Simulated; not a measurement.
## Electronic structure of C$_{4}$H$_{12}$GaO (doublet) in real space

```json
{"atom": "H", "x (Å)": "0.7834", "y (Å)": "-1.1177", "z (Å)": "0.4816"}
{"atom": "C", "x (Å)": "-0.2924", "y (Å)": "-1.6739", "z (Å)": "1.0874"}
{"atom": "Ga", "x (Å)": "-0.4487", "y (Å)": "0.3632", "z (Å)": "0.3404"}
{"atom": "C", "x (Å)": "-1.5296", "y (Å)": "0.3781", "z (Å)": "-1.3061"}
{"atom": "C", "x (Å)": "-0.4120", "y (Å)": "1.6321", "z (Å)": "1.8387"}
{"atom": "O", "x (Å)": "1.4397", "y (Å)": "-0.1783", "z (Å)": "-0.0699"}
{"atom": "C", "x (Å)": "1.8872", "y (Å)": "-0.4267", "z (Å)": "-1.3772"}
{"atom": "H", "x (Å)": "-0.2214", "y (Å)": "-1.8570", "z (Å)": "2.1586"}
{"atom": "H", "x (Å)": "-0.8224", "y (Å)": "-2.4730", "z (Å)": "0.5700"}
{"atom": "H", "x (Å)": "-1.2590", "y (Å)": "1.2324", "z (Å)": "-1.9328"}
{"atom": "H", "x (Å)": "-1.3858", "y (Å)": "-0.5330", "z (Å)": "-1.8900"}
{"atom": "H", "x (Å)": "-2.5916", "y (Å)": "0.4662", "z (Å)": "-1.0673"}
{"atom": "H", "x (Å)": "-0.1763", "y (Å)": "2.6356", "z (Å)": "1.4753"}
{"atom": "H", "x (Å)": "-1.3765", "y (Å)": "1.6779", "z (Å)": "2.3478"}
{"atom": "H", "x (Å)": "0.3508", "y (Å)": "1.3429", "z (Å)": "2.5628"}
{"atom": "H", "x (Å)": "1.2300", "y (Å)": "-1.1202", "z (Å)": "-1.9203"}
{"atom": "H", "x (Å)": "2.8936", "y (Å)": "-0.8568", "z (Å)": "-1.3511"}
{"atom": "H", "x (Å)": "1.9310", "y (Å)": "0.5080", "z (Å)": "-1.9479"}
```

A transition-state structure; geometry: PBE0-D4/def2-TZVP.

All numbers below come from an electronic-structure code, UKS PBE0-D4/def2-TZVPP.

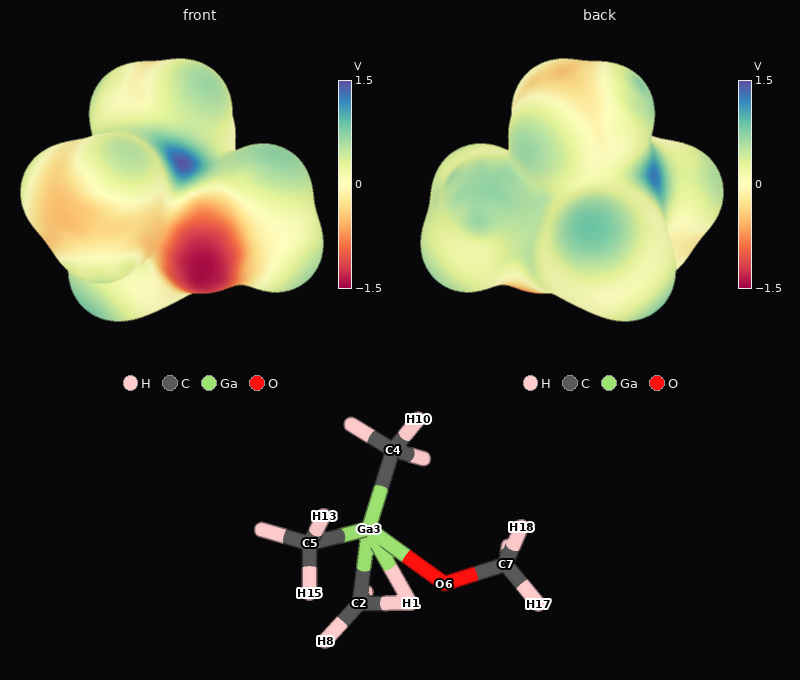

Figure 1. The electrostatic potential painted on the density surface at 0.002 e/bohr³, seen from the front and from behind; the colour scale runs from red (negative) to blue (positive). The bare structure is drawn below in the same view.

Q: Which sites attract a positive test charge, and which a negative one?

A: A positive charge is drawn to the negative regions and a negative charge to the positive ones. The most negative region (about −1.4 V, or −32 kcal/mol for a unit charge) lies over O6, the most positive (about +1.2 V, or +28 kcal/mol for a unit charge) over Ga3. O6 is a likely acceptor of a hydrogen bond.

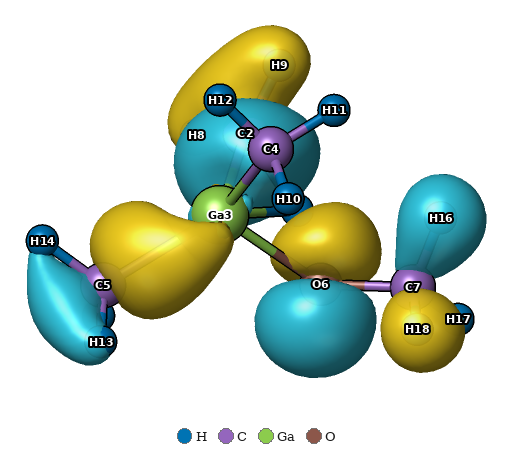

Figure 2. The HOMO (β) at ±0.1 Å⁻³ᐟ² (yellow and cyan are the two phases), seen from one side.

Q: What is the character of this orbital?

A: Its weight (Hirshfeld) is mainly on O6 (about 35 %), C2 (about 20 %), C5 (about 10 %) and Ga3 (about 10 %). Its energy is −7.08 eV.

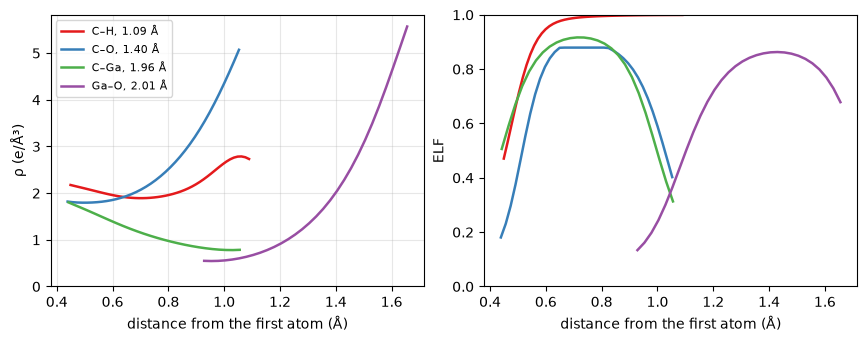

Figure 3. Electron density and electron localisation function along straight lines between neighbouring atoms. The curves leave out the atomic cores.

Q: Compare the contacts.

A: C–H (1.09 Å): ρ at the midpoint is about 2 e/Å³; the ELF climbs to about 1 towards the hydrogen, as it does in any bond to H (a covalent bond by its length).
C–O (1.40 Å): ρ at the midpoint is about 2.1 e/Å³, with its minimum of 1.8 e/Å³ about 0.5 Å from C; the ELF peaks at about 0.90 between the atoms (a shared but strongly polarised pair).
C–Ga (1.96 Å): ρ is about 0.79 e/Å³ halfway; the ELF peaks at about 0.90 in the valence shell of C, 0.7 Å from its nucleus, and is about 0.55 at the midpoint.
Ga–O (2.01 Å): ρ is about 0.56 e/Å³ halfway; the ELF peaks at about 0.85 in the valence shell of O, 0.6 Å from its nucleus, and is about 0.25 at the midpoint.

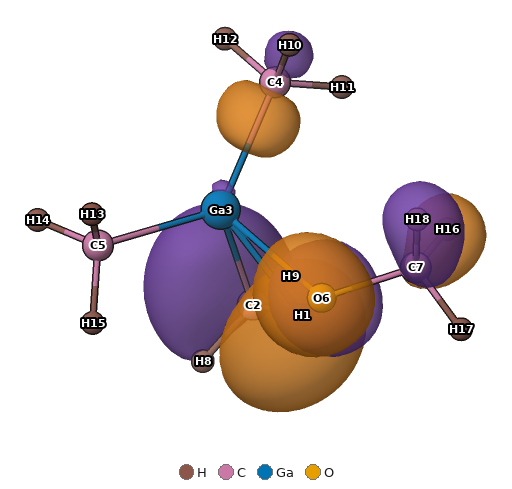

Figure 4. The HOMO (α) at ±0.1 Å⁻³ᐟ² (orange and purple are the two phases), seen across its widest extent.

Q: Describe this orbital and give its energy.

A: Its weight (Hirshfeld) is mainly on C2 (about 40 %) and O6 (about 30 %). Its energy is −7.19 eV.

Time and hardware: the PBE0-D4/def2-TZVPP run behind this (18 atoms in its input) took 7 s on one NVIDIA H100 GPU, with 4 threads of AMD EPYC 7R13. Command: `dft run in.yaml --threads 4 --pin off --events-out ev --progress --plain --max-ram 66560MiB --backend cuda --devices 0, --max-vram 37GiB`. The host and GPU were shared, and the program was a development build.
